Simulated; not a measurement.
# Zn2Sb: one candidate structure, part 3 of 3

Where does Zn2Sb go from the start given, marcasite type (Pnnm, No. 58)?

DFT PBE, scalar-relativistic, plane waves, PAW. Earlier steps stand in the parts before.

## (4) The relaxation

Contents of input.yaml:

```yaml
crystal:
  lattice:
    - [-2.2288204, 2.7338607127, 2.8767147989]
    - [2.2288204, -2.7338607127, 2.8767147989]
    - [2.2288204, 2.7338607127, -2.8767147989]
  atoms:
    - { symbol: Zn, position: [0.716890442, 0.216890442, 0.5] }
    - { symbol: Zn, position: [0.283109558, 0.783109558, 0.5] }
    - { symbol: Sb, position: [0.0, 0.0, 0.0] }
basis:
  ecutwfc: 420
kpoints:
  mp_grid: { grid: [14, 14, 14] }
hamiltonian:
  xc: pbe
scf:
  occupations: { method: gaussian, width: 0.1 }
output:
  forces: true
  stress: true
  eigenvalues: true
relax:
  adjacent_minimum: "off"
  f_tol: 0.01
  max_steps: 80
  cell: { stress_tol: 0.05 }
```

On the command line:

```sh
$ dft run input.yaml --threads 1 --pin off --max-ram 2560MiB --backend cpu --events-out ev --progress --plain --runs-dir out
```

Output:

```text
Warning: RAYON_NUM_THREADS=1 ignored (pool sized by the plan → 1); use --threads N
Engine: dft, x86_64-unknown-linux-gnu
Pseudopotentials: kind: paw
Pseudopotential: Zn, paw, valence charge 12, recommended cutoff 420 eV (normal), Zn.paw
Pseudopotential: Sb, paw, valence charge 15, recommended cutoff 420 eV (normal), Sb.paw
Functional definition: PBE
  parameter kappa = 0.804
  parameter beta = 0.06672455060314922
  exchange = pbe_x(kappa = kappa, mu = beta*pi^2/3)
  correlation = pbe_c(beta = beta)
Crystal: 3 atoms, lattice volume = 70.115 Å³
Basis set: ecut = 420 eV, 1379 PW (Γ), exchange–correlation on 64×64×64 points (8 copies of the dense FFT grid, shifted against one another)
Bands: 24, of which v1, the nominal top of the filled ones, is band 20 counted from 1 (19 counted from 0)
Symmetry: 8 space group operations
Space group: Immm (ITA 71), of the structure as read, at distance tolerance 4.1e-5 Å
k-points: 428 of 2744
Non-local potential: Zn, projectors of the file, l = 0: 2, l = 1: 2, l = 2: 3, l = 3: 1
Non-local potential: Sb, projectors of the file, l = 0: 2, l = 1: 2, l = 2: 2, l = 3: 2
PAW form: soft (Blöchl's): semilocal exchange-correlation on the pseudo side does not see the compensation charge
PAW one-centre angular grid: Zn, 590 points (default); XC on 64 Gauss nodes
PAW one-centre angular grid: Sb, 590 points (default); XC on 64 Gauss nodes
Initial density: superposition of atomic densities (neutral atoms: chi_scale 0, normalization atom), corrected by the library's trained network
Initial wavefunctions: pseudopotential atomic-orbital guess
Functional: x = pbe(κ = 0.804, μ = 0.2195149727645171), c = pbe(β = 0.06672455060314922)
SCF iter   1: F=—  HF=-13122.300021 eV  |F-HF|=—  |Δ(HF+E_count)|=         —  Δρ=2.45e-3  dr2=6.60e-3  ethr=1.77e-3  ⟨swp⟩=6.1  Hψ=51044  notcnv=0
preconditioner: auto → Kerker (q_TF=auto, 2.474 Å⁻¹)  [metal: Δε(μ)=0.007 eV  Ē_g=9.887 eV  σ=0.100 eV  W_gap=0.04  n_scr=16 (ndim 8)  ℏωp=23.9 eV  f_vac=0.051  D(μ)=0.82/eV (n_scr^D=0)]
SCF iter   2: F=—  HF=-13122.298348 eV  |F-HF|=—  |Δ(HF+E_count)|=   1.67e-3  Δρ=1.52e-3  dr2=2.78e-3  ethr=1.69e-5  ⟨swp⟩=2.2  Hψ=21266  notcnv=0
SCF iter   3: F=—  HF=-13122.297737 eV  |F-HF|=—  |Δ(HF+E_count)|=   6.11e-4  Δρ=5.85e-4  dr2=2.28e-4  ethr=7.12e-6  ⟨swp⟩=2.7  Hψ=18284  notcnv=0
SCF iter   4: F=—  HF=-13122.297649 eV  |F-HF|=—  |Δ(HF+E_count)|=   8.76e-5  Δρ=2.52e-4  dr2=4.77e-5  ethr=5.86e-7  ⟨swp⟩=2.1  Hψ=18397  notcnv=0
SCF iter   5: F=—  HF=-13122.297652 eV  |F-HF|=—  |Δ(HF+E_count)|=   2.83e-6  Δρ=1.78e-4  dr2=1.29e-5  ethr=1.22e-7  ⟨swp⟩=2.0  Hψ=18531  notcnv=0
SCF iter   6: F=—  HF=-13122.297650 eV  |F-HF|=—  |Δ(HF+E_count)|=   2.37e-6  Δρ=6.68e-5  dr2=3.43e-6  ethr=3.31e-8  ⟨swp⟩=2.0  Hψ=15742  notcnv=0
SCF iter   7: F=—  HF=-13122.297651 eV  |F-HF|=—  |Δ(HF+E_count)|=   9.05e-7  Δρ=1.75e-5  dr2=3.84e-7  ethr=8.79e-9  ⟨swp⟩=2.0  Hψ=18532  notcnv=0
SCF iter   8: F=-13122.297651 eV  HF=-13122.297651 eV  |F-HF|=3.60e-8  |Δ(HF+E_count)|=   3.89e-7  Δρ=6.82e-6  dr2=6.39e-8  ethr=2.56e-10  ⟨swp⟩=6.8  Hψ=49386  notcnv=0
SCF 1 converged in 8 iterations: F = -13122.297651 eV  dr2 = 6.39e-8
relax step   1: F+E_penalty+E_count = -13122.29765124 eV  Δ(F+E_penalty+E_count) = +0.000e0 eV  max|allowed force component| = 3.754e-2 eV/Å  Δτ_max = 0.0000 Å  P = +0.039 GPa  Ω = 70.115 Å³  (8 SCF iters, dr2 threshold 1.00e-7 eV, accepted)
Crystal: 3 atoms, lattice volume = 69.750 Å³
Basis set: ecut = 420 eV, 1375 PW (Γ), exchange–correlation on 64×64×64 points (8 copies of the dense FFT grid, shifted against one another)
Initial density: handed on by an earlier stage of this run
Initial wavefunctions: those handed on with the density
iter 1 solved again at ethr=1.21e-6 eV; its pass at ethr=3.10e-3 eV (dr2=4.71e-4 eV) is discarded
SCF iter   1: F=—  HF=-13122.306584 eV  |F-HF|=—  |Δ(HF+E_count)|=         —  Δρ=1.06e-3  dr2=4.67e-4  ethr=1.21e-6  ⟨swp⟩=2.0  Hψ=64861  notcnv=0
preconditioner: auto → Kerker (q_TF=auto, 2.476 Å⁻¹)  [metal: Δε(μ)=0.005 eV  Ē_g=9.912 eV  σ=0.100 eV  W_gap=0.03  n_scr=16 (ndim 8)  ℏωp=23.9 eV  f_vac=0.049  D(μ)=0.72/eV (n_scr^D=0)]
SCF iter   2: F=—  HF=-13122.306572 eV  |F-HF|=—  |Δ(HF+E_count)|=   1.15e-5  Δρ=6.33e-4  dr2=2.29e-4  ethr=1.20e-6  ⟨swp⟩=1.0  Hψ=10272  notcnv=0
SCF iter   3: F=—  HF=-13122.306555 eV  |F-HF|=—  |Δ(HF+E_count)|=   1.75e-5  Δρ=1.28e-4  dr2=1.73e-5  ethr=5.88e-7  ⟨swp⟩=2.1  Hψ=11834  notcnv=0
SCF iter   4: F=—  HF=-13122.306560 eV  |F-HF|=—  |Δ(HF+E_count)|=   5.03e-6  Δρ=1.37e-4  dr2=8.55e-6  ethr=4.44e-8  ⟨swp⟩=2.0  Hψ=16480  notcnv=0
SCF iter   5: F=—  HF=-13122.306556 eV  |F-HF|=—  |Δ(HF+E_count)|=   3.37e-6  Δρ=3.67e-5  dr2=1.40e-6  ethr=2.19e-8  ⟨swp⟩=2.0  Hψ=16072  notcnv=0
SCF iter   6: F=-13122.306558 eV  HF=-13122.306558 eV  |F-HF|=2.32e-7  |Δ(HF+E_count)|=   1.38e-6  Δρ=1.04e-5  dr2=1.51e-7  ethr=7.69e-10  ⟨swp⟩=3.0  Hψ=43173  notcnv=0
SCF 2 converged in 6 iterations: F = -13122.306558 eV  dr2 = 1.51e-7
relax step   2: F+E_penalty+E_count = -13122.30655779 eV  Δ(F+E_penalty+E_count) = -8.907e-3 eV  max|allowed force component| = 6.026e-2 eV/Å  Δτ_max = 0.0191 Å  P = +0.214 GPa  Ω = 69.750 Å³  energy of the carried Pulay correction = +1.360e-4 eV  (6 SCF iters, dr2 threshold 3.00e-7 eV, accepted)
Crystal: 3 atoms, lattice volume = 69.961 Å³
iter 1 solved again at ethr=1.86e-6 eV; its pass at ethr=3.10e-3 eV (dr2=7.24e-4 eV) is discarded
SCF iter   1: F=—  HF=-13122.310025 eV  |F-HF|=—  |Δ(HF+E_count)|=         —  Δρ=1.05e-3  dr2=7.29e-4  ethr=1.86e-6  ⟨swp⟩=2.0  Hψ=66589  notcnv=0
preconditioner: auto → Kerker (q_TF=auto, 2.475 Å⁻¹)  [metal: Δε(μ)=0.001 eV  Ē_g=9.895 eV  σ=0.100 eV  W_gap=0.01  n_scr=16 (ndim 8)  ℏωp=23.9 eV  f_vac=0.049  D(μ)=0.74/eV (n_scr^D=0)]
SCF iter   2: F=—  HF=-13122.309971 eV  |F-HF|=—  |Δ(HF+E_count)|=   5.43e-5  Δρ=6.34e-4  dr2=3.51e-4  ethr=1.86e-6  ⟨swp⟩=1.0  Hψ=10272  notcnv=0
SCF iter   3: F=—  HF=-13122.309946 eV  |F-HF|=—  |Δ(HF+E_count)|=   2.47e-5  Δρ=2.73e-4  dr2=3.72e-5  ethr=9.00e-7  ⟨swp⟩=2.0  Hψ=16256  notcnv=0
SCF iter   4: F=—  HF=-13122.309919 eV  |F-HF|=—  |Δ(HF+E_count)|=   2.75e-5  Δρ=1.23e-4  dr2=7.80e-6  ethr=9.55e-8  ⟨swp⟩=2.0  Hψ=16287  notcnv=0
SCF iter   5: F=—  HF=-13122.309921 eV  |F-HF|=—  |Δ(HF+E_count)|=   2.37e-6  Δρ=3.23e-5  dr2=1.25e-6  ethr=2.00e-8  ⟨swp⟩=2.0  Hψ=16145  notcnv=0
SCF iter   6: F=-13122.309921 eV  HF=-13122.309921 eV  |F-HF|=1.10e-7  |Δ(HF+E_count)|=   4.27e-7  Δρ=1.67e-5  dr2=1.86e-7  ethr=7.69e-10  ⟨swp⟩=6.5  Hψ=52754  notcnv=0
SCF 3 converged in 6 iterations: F = -13122.309921 eV  dr2 = 1.86e-7
relax step   3: F+E_penalty+E_count = -13122.30992148 eV  Δ(F+E_penalty+E_count) = -3.364e-3 eV  max|allowed force component| = 5.985e-2 eV/Å  Δτ_max = 0.0137 Å  P = +0.013 GPa  Ω = 69.961 Å³  energy of the carried Pulay correction = +5.730e-5 eV  (6 SCF iters, dr2 threshold 3.00e-7 eV, accepted)
Crystal: 3 atoms, lattice volume = 69.889 Å³
iter 1 solved again at ethr=2.32e-7 eV; its pass at ethr=3.10e-3 eV (dr2=9.06e-5 eV) is discarded
SCF iter   1: F=—  HF=-13122.310378 eV  |F-HF|=—  |Δ(HF+E_count)|=         —  Δρ=4.01e-4  dr2=8.71e-5  ethr=2.32e-7  ⟨swp⟩=3.0  Hψ=61892  notcnv=0
preconditioner: auto → Kerker (q_TF=auto, 2.476 Å⁻¹)  [metal: Δε(μ)=0.019 eV  Ē_g=9.895 eV  σ=0.100 eV  W_gap=0.11  n_scr=16 (ndim 8)  ℏωp=23.9 eV  f_vac=0.050  D(μ)=0.75/eV (n_scr^D=0)]
SCF iter   2: F=—  HF=-13122.310352 eV  |F-HF|=—  |Δ(HF+E_count)|=   2.67e-5  Δρ=2.00e-4  dr2=2.45e-5  ethr=2.23e-7  ⟨swp⟩=2.9  Hψ=15820  notcnv=0
SCF iter   3: F=—  HF=-13122.310347 eV  |F-HF|=—  |Δ(HF+E_count)|=   4.49e-6  Δρ=8.91e-5  dr2=3.80e-6  ethr=6.29e-8  ⟨swp⟩=2.0  Hψ=15898  notcnv=0
SCF iter   4: F=—  HF=-13122.310345 eV  |F-HF|=—  |Δ(HF+E_count)|=   1.75e-6  Δρ=2.74e-5  dr2=5.31e-7  ethr=9.75e-9  ⟨swp⟩=2.0  Hψ=15780  notcnv=0
SCF iter   5: F=-13122.310345 eV  HF=-13122.310345 eV  |F-HF|=1.59e-8  |Δ(HF+E_count)|=   5.91e-8  Δρ=6.66e-6  dr2=5.44e-8  ethr=5.74e-10  ⟨swp⟩=6.3  Hψ=52210  notcnv=0
SCF 4 converged in 5 iterations: F = -13122.310345 eV  dr2 = 5.44e-8
relax step   4: F+E_penalty+E_count = -13122.31034539 eV  Δ(F+E_penalty+E_count) = -4.239e-4 eV  max|allowed force component| = 1.445e-2 eV/Å  Δτ_max = 0.0080 Å  P = +0.044 GPa  Ω = 69.889 Å³  energy of the carried Pulay correction = +8.411e-5 eV  (5 SCF iters, dr2 threshold 2.24e-7 eV, accepted)
Crystal: 3 atoms, lattice volume = 69.970 Å³
iter 1 solved again at ethr=8.90e-9 eV; its pass at ethr=3.10e-3 eV (dr2=3.47e-6 eV) is discarded
SCF iter   1: F=—  HF=-13122.310363 eV  |F-HF|=—  |Δ(HF+E_count)|=         —  Δρ=9.49e-5  dr2=2.89e-6  ethr=8.90e-9  ⟨swp⟩=3.1  Hψ=63152  notcnv=0
preconditioner: auto → Kerker (q_TF=auto, 2.475 Å⁻¹)  [metal: Δε(μ)=0.021 eV  Ē_g=9.889 eV  σ=0.100 eV  W_gap=0.12  n_scr=16 (ndim 8)  ℏωp=23.9 eV  f_vac=0.050  D(μ)=0.75/eV (n_scr^D=0)]
SCF iter   2: F=—  HF=-13122.310358 eV  |F-HF|=—  |Δ(HF+E_count)|=   4.71e-6  Δρ=4.97e-5  dr2=8.44e-7  ethr=7.42e-9  ⟨swp⟩=2.0  Hψ=15791  notcnv=0
SCF iter   3: F=—  HF=-13122.310358 eV  |F-HF|=—  |Δ(HF+E_count)|=   5.85e-8  Δρ=9.08e-6  dr2=6.16e-8  ethr=2.16e-9  ⟨swp⟩=2.0  Hψ=15689  notcnv=0
SCF iter   4: F=—  HF=-13122.310358 eV  |F-HF|=—  |Δ(HF+E_count)|=   1.56e-8  Δρ=7.72e-6  dr2=3.20e-8  ethr=3.34e-11  ⟨swp⟩=6.6  Hψ=51753  notcnv=0
SCF iter   5: F=-13122.310358 eV  HF=-13122.310358 eV  |F-HF|=1.33e-9  |Δ(HF+E_count)|=   1.08e-8  Δρ=1.60e-6  dr2=3.06e-9  ethr=3.34e-11  ⟨swp⟩=3.7  Hψ=44047  notcnv=0
SCF 5 converged in 5 iterations: F = -13122.310358 eV  dr2 = 3.06e-9
relax step   5: F+E_penalty+E_count = -13122.31035781 eV  Δ(F+E_penalty+E_count) = -1.242e-5 eV  max|allowed force component| = 4.046e-4 eV/Å  Δτ_max = 0.0020 Å  P = -0.007 GPa  Ω = 69.970 Å³  energy of the carried Pulay correction = +5.388e-5 eV  (5 SCF iters, dr2 threshold 1.30e-8 eV, accepted)
Initial wavefunctions: pseudopotential atomic-orbital guess (no wavefunctions were taken with the density)
iter 1 solved again at ethr=2.68e-7 eV; its pass at ethr=3.10e-3 eV (dr2=1.05e-4 eV) is discarded
SCF iter   1: F=—  HF=-13122.309031 eV  |F-HF|=—  |Δ(HF+E_count)|=         —  Δρ=3.56e-4  dr2=2.20e-6  ethr=2.68e-7  ⟨swp⟩=3.0  Hψ=75329  notcnv=0
preconditioner: auto → Kerker (q_TF=auto, 2.475 Å⁻¹)  [metal: Δε(μ)=0.021 eV  Ē_g=9.890 eV  σ=0.100 eV  W_gap=0.12  n_scr=16 (ndim 8)  ℏωp=23.9 eV  f_vac=0.050  D(μ)=0.75/eV (n_scr^D=0)]
SCF iter   2: F=—  HF=-13122.309952 eV  |F-HF|=—  |Δ(HF+E_count)|=   9.21e-4  Δρ=1.81e-4  dr2=5.82e-7  ethr=5.63e-9  ⟨swp⟩=2.0  Hψ=16188  notcnv=0
SCF iter   3: F=—  HF=-13122.310265 eV  |F-HF|=—  |Δ(HF+E_count)|=   3.13e-4  Δρ=1.93e-5  dr2=7.28e-8  ethr=1.49e-9  ⟨swp⟩=2.0  Hψ=16313  notcnv=0
SCF iter   4: F=—  HF=-13122.310267 eV  |F-HF|=—  |Δ(HF+E_count)|=   1.46e-6  Δρ=4.07e-6  dr2=6.87e-9  ethr=1.87e-10  ⟨swp⟩=2.0  Hψ=16130  notcnv=0
SCF iter   5: F=—  HF=-13122.310267 eV  |F-HF|=—  |Δ(HF+E_count)|=   9.81e-8  Δρ=1.24e-6  dr2=2.43e-9  ethr=1.76e-11  ⟨swp⟩=2.7  Hψ=16157  notcnv=0
SCF iter   6: F=—  HF=-13122.310267 eV  |F-HF|=—  |Δ(HF+E_count)|=   2.91e-9  Δρ=5.46e-7  dr2=4.60e-10  ethr=6.24e-12  ⟨swp⟩=2.5  Hψ=16218  notcnv=0
SCF iter   7: F=—  HF=-13122.310267 eV  |F-HF|=—  |Δ(HF+E_count)|=  5.97e-10  Δρ=2.93e-7  dr2=1.35e-10  ethr=1.18e-12  ⟨swp⟩=2.0  Hψ=12975  notcnv=0
SCF iter   8: F=-13122.310267 eV  HF=-13122.310267 eV  |F-HF|=3.64e-12  |Δ(HF+E_count)|=  1.13e-10  Δρ=6.85e-8  dr2=8.76e-12  ethr=1.00e-12  ⟨swp⟩=5.0  Hψ=51895  notcnv=0
SCF 6 converged in 8 iterations: F = -13122.310267 eV  dr2 = 8.76e-12
relax step   6: F+E_penalty+E_count = -13122.31026662 eV  Δ(F+E_penalty+E_count) = +9.119e-5 eV  max|allowed force component| = 8.328e-4 eV/Å  Δτ_max = 0.0000 Å  P = -0.011 GPa  Ω = 69.970 Å³  stress off target by 1.68e-2 GPa  SCF on the basis re-selected at this cell (its energy is not comparable with the rows above)  (8 SCF iters)
basis re-selected at this cell: Δ(F+E_penalty+E_count) = +9.119e-5 eV, ΔP = -0.004 GPa vs the last step (what re-selecting the basis moved, of the pressure what is left beyond the Pulay correction that the steps carried, after the strain that the cell walked since its last selection, with what the two solves' SCF thresholds leave and, on support functions, any second-order correction that the steps lacked; it is no measure of the basis error at this ecutwfc). This SCF's stress stands 1.68e-2 GPa from its target on what of the cell is left free (relax.cell.stress_tol is 5.00e-2 GPa) and its largest allowed force component is 8.33e-4 eV/Å (relax.f_tol is 1.00e-2 eV/Å): within both
SCF converged after 8 iterations
Free energy (F): -13122.310267 eV
Harris-Foulkes:  -13122.310267 eV  (|F-HF|=3.64e-12)
Internal energy: -13122.306506 eV  (E = F + TS)
E sigma→0 (E₀):  -13122.308386 eV
Entropy (-TS):   -0.003761 eV (-1.254 meV/atom)
Fermi energy:    8.552823 eV
--- Per-component energies (eV) ---
  E_band       = -143.268709
  E_kinetic    = 467.897167
  E_local      = -5213.971612  (includes V_loc(G=0)·N_el)
  E_nonlocal   = 1587.473187
  E_hartree    = 2249.674350
  E_xc         = -412.012146
  E_vxc        = -198.934923  (∫ρ·V_xc dr)
  E_paw        = -8229.029396  (= ΣΔE_a)
  E_vpaw       = -1285.080616  (= ΣTr[D̂ρ^β])
  E_aug_tail   = -0.000732  (compensation charges beyond the density's cutoff)
  E_ewald      = -3572.337322
  E_smearing   = -0.003761  (= −TS)
  E_closure    = -0.000000  (closes the sum)
  Σ components = -13122.310267   (vs F -13122.310267, Δ=0.00e0)
--- Forces (eV/Å), atoms counted from 1 ---
  atom   1  Zn     0.00000000    -0.00000000    -0.00083282
  atom   2  Zn    -0.00000000     0.00000000     0.00083282
  atom   3  Sb     0.00000000     0.00000000    -0.00000000
  max |Σ_I F_I| component: 1.08e-19 eV/Å
--- Stress (GPa, compression-positive) ---
       -0.008366       0.000000       0.000000
        0.000000      -0.008895      -0.000000
        0.000000      -0.000000      -0.016779
  P = ⅓ Tr σ = -0.0113 GPa (-0.113 kbar)
--- Band table (eV; the first three rows and the last of 428) ---
  k-point 0: bands = ["-20.4165", "-20.3983", "-20.3902", "-20.3617", "-20.3438", "-2.5631", "0.8693", "0.8968", "0.9399", "1.1049", "1.1417", "1.3113", "1.4564", "1.4636", "1.4932", "1.6322", "6.9847", "7.4875", "7.8010", "8.5041", "9.9226", "10.7474", "11.2237", "11.7576"]
  k-point 1: bands = ["-20.4165", "-20.3983", "-20.3902", "-20.3617", "-20.3437", "-2.5127", "0.8616", "0.9025", "0.9494", "1.1131", "1.1462", "1.3073", "1.4468", "1.4617", "1.4939", "1.6299", "6.5328", "7.3320", "8.0454", "8.3729", "10.1599", "10.4963", "11.0848", "12.6308"]
  k-point 2: bands = ["-20.4163", "-20.3980", "-20.3902", "-20.3617", "-20.3433", "-2.3648", "0.8423", "0.9191", "0.9743", "1.1368", "1.1586", "1.2968", "1.4228", "1.4555", "1.4934", "1.6240", "5.7991", "7.0069", "7.4906", "8.9829", "9.5499", "10.9331", "11.5402", "12.8148"]
  k-point 427: bands = ["-20.4183", "-20.3945", "-20.3883", "-20.3594", "-20.3448", "-1.1118", "0.8744", "1.0554", "1.1182", "1.2273", "1.2407", "1.3583", "1.4192", "1.4403", "1.4611", "1.6778", "3.5993", "4.5385", "5.1522", "6.1810", "9.5207", "15.3167", "15.6451", "15.8909"]
--- Relaxed structure (5 steps of the walk, 5 accepted, 1 SCFs on fresh bases) ---
  F+E_penalty+E_count = -13122.31026662 eV   max|allowed force component| = 8.328e-4 eV/Å   (the final SCF, on the basis selected at the relaxed cell)
  cell:  # Å, volume = 69.9699 Å³
    - [-2.1824172643919595, 2.689095708255792, 2.980624351955735]
    - [2.1824172643919595, -2.689095708255792, 2.980624351955735]
    - [2.1824172643919595, 2.689095708255792, -2.980624351955735]
  atoms:
    - { symbol: Zn, position: [0.7122402777548728, 0.2122402777548726, 0.5000000000000001] }
    - { symbol: Zn, position: [0.2877597222451274, 0.7877597222451274, 0.5] }
    - { symbol: Sb, position: [-3.015112024035424e-19, -3.01511202403543e-19, -7.218494607476127e-34] }
```

It took 1.9 min on 1 thread of Intel Xeon 6975P-C (Granite Rapids), shared host; peak memory 0.87 GiB.

Relaxation path:

```csv
step,energy from step 1 (eV/cell),largest force component (eV/Å),pressure (GPa),volume (Å³)
1,0.0000,0.0375,0.04,70.11
2,-0.0089,0.0603,0.21,69.75
3,-0.0123,0.0599,0.01,69.96
4,-0.0127,0.0144,0.04,69.89
5,-0.0127,0.0004,-0.01,69.97
6,-0.0126,0.0008,-0.01,69.97
```

Step 1 is the start. Step 6 repeats the geometry before it on a plane-wave basis chosen anew for that cell, so its energy need not be comparable with the rows above.

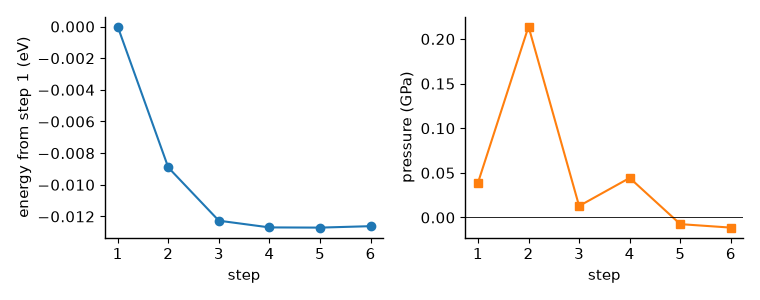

Energy and pressure along the relaxation.

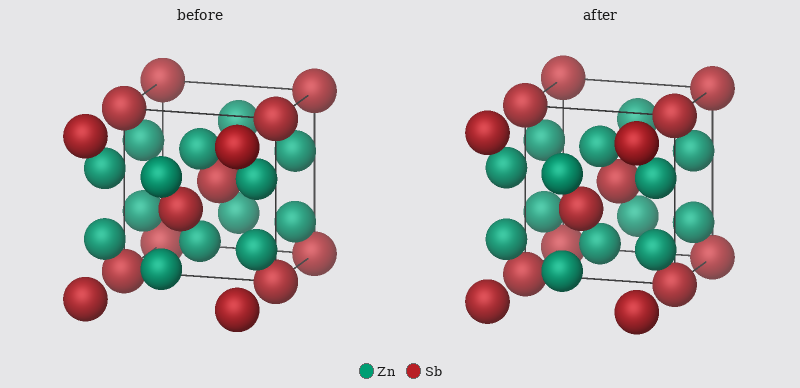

Before and after, at one scale.

Lengths and angles in the start's conventional setting:

|  | before | after | change |
| --- | --- | --- | --- |
| a (Å) | 4.458 | 4.365 | -2.1 % |
| b (Å) | 5.468 | 5.378 | -1.6 % |
| c (Å) | 5.753 | 5.961 | +3.6 % |
| volume (Å³/atom) | 23.37 | 23.32 | -0.2 % |
| shortest distance (Å) | 2.496 | 2.530 | +1.4 % |
| space group (0.01 Å) | Immm | Immm | same |

Forces and stress were held to the start's 8 operations: a distortion of lower symmetry was not tested.

## (5) Changing settings: ecutwfc 29.4 Ry

Edit input.yaml of step 4 so:

```diff
@@ -10,3 +10,3 @@
 basis:
-  ecutwfc: 420
+  ecutwfc: "29.4 Ry"
 kpoints:
@@ -19,4 +19,4 @@
   forces: true
+  eigenvalues: true
   stress: true
-  eigenvalues: true
 relax:
```

On the command line:

```sh
$ dft run input.yaml --threads 1 --pin off --max-ram 2560MiB --backend cpu --events-out ev --progress --plain --runs-dir out
```

Output, cut to the lines that bear on the results:

```text
Warning: basis.ecutwfc = 400.00737781602356 eV is below the records' recommended 420 eV, and the density's cutoff is lower with it unless basis.ecutrho_ratio is high enough to keep the records' density cutoff: compare with a run at a higher cutoff
Warning: RAYON_NUM_THREADS=1 ignored (pool sized by the plan → 1); use --threads N
[...]
[... 4 set-up lines as earlier in the session ...]
[...]
  F+E_penalty+E_count = -13122.30840994 eV   max|allowed force component| = 4.575e-4 eV/Å   (the final SCF, on the basis selected at the relaxed cell)
  cell:  # Å, volume = 69.9523 Å³
    - [-2.182690153970652, 2.688868951132302, 2.9797548897897568]
    - [2.182690153970652, -2.688868951132302, 2.9797548897897568]
    - [2.182690153970652, 2.688868951132302, -2.9797548897897568]
  atoms:
    - { symbol: Zn, position: [0.7122804005609804, 0.21228040056098046, 0.4999999999999999] }
    - { symbol: Zn, position: [0.28771959943901965, 0.7877195994390196, 0.5] }
    - { symbol: Sb, position: [1.0050373413451393e-19, 1.0050373413451336e-19, -9.220755904752652e-34] }
```

Wall time 1.9 min (1 thread of Intel Xeon 6975P-C (Granite Rapids), shared host); peak memory 0.84 GiB.

| run | ending | energy change | pressure (GPa) | gap (eV) | force (eV/Å) | cycles | time |
| --- | --- | --- | --- | --- | --- | --- | --- |
| step 4 | converged | 0 | 0.0 | 0.00 | 0.00 | - | 1.9 min |
| variant | converged | +0.6 meV/atom | 0.0 | 0.00 | 0.00 | - | 1.9 min |

Changing the cutoff moves the energy by +0.6 meV/atom. The lower cutoff gives the higher energy: the smaller basis describes the state less well. The log warns that the cutoff is under what these potentials recommend, so the shift is basis error.

## (6) Results

This closing draws on all 3 parts. Changes of volume or cell count from the first structure of part 1.

Formation energies count from the elements, computed with the same settings in runs not shown here.

| quantity | value |
| --- | --- |
| cell (conventional) | a = 4.365 Å, b = 5.378 Å, c = 5.961 Å, α = 90.00°, β = 90.00°, γ = 90.00° |
| space group | Immm (No. 71) |
| volume | 23.32 Å³/atom |
| gap on the mesh | none (metal) |
| formation energy from the elements | +0.080 eV/atom |

The structure ended in another space group than at the start: Pnnm to Immm. The formation energy of +0.08 eV/atom is positive, so the elements lie lower than this structure; another structure of the compound can lie lower. Spin-orbit coupling is left out for Sb.
